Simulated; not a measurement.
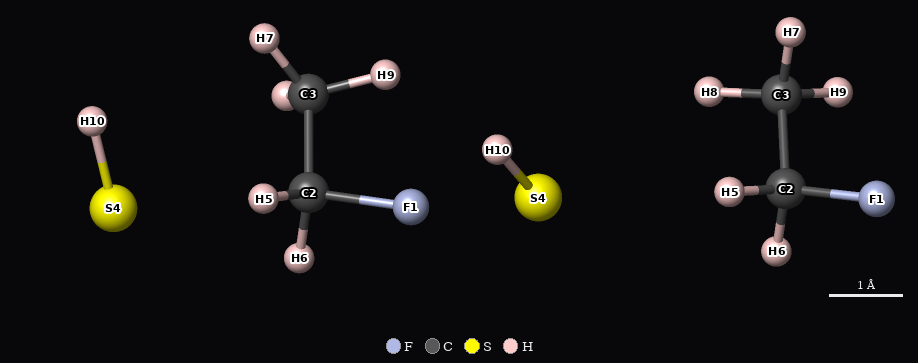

Two geometries of C2H6FS (charge −1) (started from a transition state, displaced along its imaginary mode), drawn at one scale. One is the start of a relaxation, the other its converged end. A ball-and-stick model, seen at a tilt.

These are results of RKS PBE0-D4/def2-TZVPD, not measurements. Set-up: force threshold 0.005 eV/Å; at most 200 steps.

**Which one is relaxed?**

The right one is the relaxed one. H7 moves most after the best rigid fit: 0.96 Å. Largest moves by element: H 0.96 Å, S 0.76 Å, C 0.29 Å, F 0.29 Å. Near-neighbour distances that change, for instance: C2–S4 2.785 → 3.692 Å, F1–C2 1.513 → 1.411 Å, C2–H5 1.126 → 1.091 Å, C2–H6 1.123 → 1.091 Å. Among the angles between lasting bonds that change: C2–C3–H9 100.3° → 111.1°, C2–C3–H8 115.2° → 106.7°, F1–C2–H6 102.1° → 107.5°. Among other motions, groups turn about C2–C3 by about 55°. Over 26 accepted moves (30 points after the start) the energy falls by 14.1 kcal/mol. The largest force component goes from 1.1 to 0.00051 eV/Å. The line search rejected the trial steps at points 11, 15, 21, 29 of the run, counted from 0. The forces were under the threshold at step 27 (counted from 0), but the run went on from there. The run took 93 s on 4 threads of Arm Neoverse V1, on a shared host.
